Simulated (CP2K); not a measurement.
# PM6 run of CH3AlBF (SMILES [F][Al]1[BH][CH2]1)

What is the vertical singlet–triplet gap of CH3AlBF at PM6? 

Program for the calculation: CP2K 2026.2.

1 further run of the same task is left out (set aside as unsound or not needed).

## (1) Starting point

CH3AlBF: 7 atoms, total charge 0, spin state singlet. SMILES: `[F][Al]1[BH][CH2]1`. The shape comes from a force field and isn't a relaxed structure.

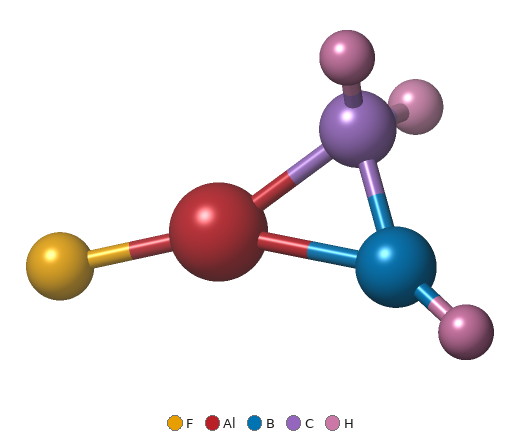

The structure, seen from a chosen angle (fluorine amber, aluminium red, boron blue, carbon purple, hydrogen pink).

## (2) A single-point energy at PM6

Contents of run.inp:

```
&GLOBAL
 PROJECT run
 RUN_TYPE ENERGY
 PRINT_LEVEL MEDIUM
&END GLOBAL

&FORCE_EVAL
 METHOD Quickstep
 &DFT
  CHARGE 0
  MULTIPLICITY 1
  &QS
   METHOD PM6
   EPS_DEFAULT 1.0E-10
   &SE
    &COULOMB
     CUTOFF [angstrom] 50
     RC_RANGE [angstrom] 0
    &END COULOMB
    &EXCHANGE
     CUTOFF [angstrom] 50
     RC_RANGE [angstrom] 0
    &END EXCHANGE
   &END SE
  &END QS
  # cluster boundary conditions
  &POISSON
   PERIODIC NONE
   POISSON_SOLVER ANALYTIC
  &END POISSON
  &SCF
   SCF_GUESS ATOMIC
   EPS_SCF 1.0E-07
   MAX_SCF 80
   ADDED_MOS 2
   &DIAGONALIZATION
    ALGORITHM STANDARD
   &END DIAGONALIZATION
   &MIXING
    METHOD DIRECT_P_MIXING
    ALPHA 0.4
   &END MIXING
  &END SCF
  &PRINT
   &MOMENTS
    PERIODIC F
    REFERENCE COM
    MAX_MOMENT 1
   &END MOMENTS
   &MO ON
    ENERGIES T
    OCCUPATION_NUMBERS T
    NDIGITS 6
    &EACH
     QS_SCF 0
    &END EACH
    ADD_LAST NUMERIC
   &END MO
   &HIRSHFELD OFF
   &END HIRSHFELD
  &END PRINT
 &END DFT
 &SUBSYS
  &CELL
   ABC [angstrom] 13.9 16.1 15.9
   PERIODIC NONE
  &END CELL
  &COORD
   F     -0.670700    -2.590900     1.517500
   Al    -0.305700    -1.074400     0.558800
   B      0.059100     0.120000    -1.192900
   C      0.227500     0.737000     0.309900
   H      0.193800     0.238600    -2.366600
   H     -0.649700     1.482100     0.507500
   H      1.207000     1.019700     0.620100
  &END COORD
  &TOPOLOGY
   &CENTER_COORDINATES
   &END CENTER_COORDINATES
  &END TOPOLOGY
 &END SUBSYS
&END FORCE_EVAL
```

The run is started by

```sh
$ OMP_NUM_THREADS=1 cp2k.psmp -i run.inp -o run.out
```

Standard output:

```text
CP2K| version string:                                       CP2K version 2026.2
[...]
 GLOBAL| Method name                                                        CP2K
[...]
 GLOBAL| Run type                                                         ENERGY
[...]
                             - Atoms:                                          7
[...]
                             - Spherical basis functions:                     24
[...]
 Number of electrons:                                                         20
[...]
     1 P_Mix/Diag. 0.40E+00    0.0     0.69634087       -22.9269843532 -2.29E+01
[...]
    24 DIIS/Diag.  0.41E-07    0.0     0.00000007       -27.1386708607 -7.11E-15
  *** SCF run converged in    24 steps ***
  Core-core repulsion energy [eV]:                            795.58341173737392
  Core Hamiltonian energy [eV]:                             -1233.21451234736696
  Two-electron integral energy [eV]:                         -601.69937907508483
  Electronic energy [eV]:                                   -1534.06420188490938
  Total energy [eV]:                                         -738.48079014753557
  Atomic reference energy [eV]:                               739.03797604267731
  Heat of formation [kcal/mol]:                                12.84901300420130
[...]
 SE_DIPOLE| Moment [Debye]         -0.25424685      -2.36259579       1.26712650
 SE_DIPOLE| Derivative [a.u.]       0.00000000       0.00000000       0.00000000
 ENERGY| Total FORCE_EVAL ( QS ) energy [hartree]            -27.138670860710615
[...]
```

It took 0.47 s on 1 thread of Arm Neoverse N1, shared host; peak memory 0.14 GiB.

## (3) The triplet, same level

Contents of qs.inp:

```
&GLOBAL
 PROJECT qs
 RUN_TYPE ENERGY
 PRINT_LEVEL MEDIUM
&END

&FORCE_EVAL
 METHOD QS
 &DFT
  CHARGE 0
  MULTIPLICITY 3
  UNRESTRICTED_KOHN_SHAM T
  &QS
   METHOD PM6
   EPS_DEFAULT 1.0E-10
   &SE
    &COULOMB
     CUTOFF [angstrom] 50
     RC_RANGE [angstrom] 0
    &END
    &EXCHANGE
     CUTOFF [angstrom] 50
     RC_RANGE [angstrom] 0
    &END
   &END
  &END
  &POISSON
   PERIODIC NONE
   POISSON_SOLVER ANALYTIC
  &END
  &SCF
   SCF_GUESS ATOMIC
   EPS_SCF 1.0E-07
   MAX_SCF 30
   &OT ON
    MINIMIZER DIIS
    PRECONDITIONER FULL_SINGLE_INVERSE
   &END
   &OUTER_SCF
    EPS_SCF 1.0E-07
    MAX_SCF 10
   &END
  &END
  &PRINT
   &MOMENTS
    PERIODIC F
    REFERENCE COM
    MAX_MOMENT 1
   &END
   &MO_CUBES
    NLUMO 1
    NHOMO -1
    WRITE_CUBE F
   &END
   &HIRSHFELD OFF
   &END
  &END
 &END
 &SUBSYS
  &CELL
   ABC [angstrom] 13.9 16.1 15.9
   PERIODIC NONE
  &END
  &COORD
   F     -0.670700    -2.590900     1.517500
   Al    -0.305700    -1.074400     0.558800
   B      0.059100     0.120000    -1.192900
   C      0.227500     0.737000     0.309900
   H      0.193800     0.238600    -2.366600
   H     -0.649700     1.482100     0.507500
   H      1.207000     1.019700     0.620100
  &END
  &TOPOLOGY
   &CENTER_COORDINATES
   &END
  &END
 &END
&END
```

The run is started by

```sh
$ OMP_NUM_THREADS=1 cp2k.psmp -i qs.inp > qs.out 2>&1
```

Standard output:

```text
CP2K| version string:                                       CP2K version 2026.2
[...]
 GLOBAL| Method name                                                        CP2K
[...]
 GLOBAL| Run type                                                         ENERGY
[...]
                             - Atoms:                                          7
[...]
                             - Spherical basis functions:                     24
[...]
 Number of electrons:                                                         11
[...]
     1 OT DIIS     0.80E-01    0.0     0.21072007       -23.1482777395 -2.31E+01
[...]
    15 OT DIIS     0.80E-01    0.0     0.00000008       -27.1101647986 -1.31E-12
  *** SCF run converged in    15 steps ***
  Core-core repulsion energy [eV]:                            795.58341173737392
  Core Hamiltonian energy [eV]:                             -1226.24656105554027
  Two-electron integral energy [eV]:                         -614.08390286016152
  Electronic energy [eV]:                                   -1533.28851248562091
  Total energy [eV]:                                         -737.70510074824711
  Atomic reference energy [eV]:                               739.03797604267731
  Heat of formation [kcal/mol]:                                30.73683691643851
[...]
 SE_DIPOLE| Moment [Debye]          0.09207649      -0.54034833      -1.25045540
 SE_DIPOLE| Derivative [a.u.]       0.00000000       0.00000000       0.00000000
 *** WARNING in qs_scf_post_se.F:140 :: Printing of MO cube files not ***
 *** implemented for Semi-Empirical method.                           ***
 ENERGY| Total FORCE_EVAL ( QS ) energy [hartree]            -27.110164798564806
[...]
```

It took 1.8 s on 1 thread of Arm Neoverse N1, shared host; peak memory 0.14 GiB.

## (4) Results

Level: PM6.

```
                                        quantity          value
                           singlet: total energy   -27.13867 Eh
                          singlet: dipole moment         2.69 D
                            singlet: HOMO energy       -7.27 eV
                            singlet: LUMO energy       -0.40 eV
                          singlet: HOMO–LUMO gap        6.88 eV
                      singlet: heat of formation  12.8 kcal/mol
                           triplet: total energy   -27.11016 Eh
                          triplet: dipole moment         1.37 D
                      triplet: heat of formation  30.7 kcal/mol
vertical energy of the triplet above the singlet       0.776 eV
```

At this shape the triplet lies 0.78 eV (74.8 kJ/mol) above the singlet.
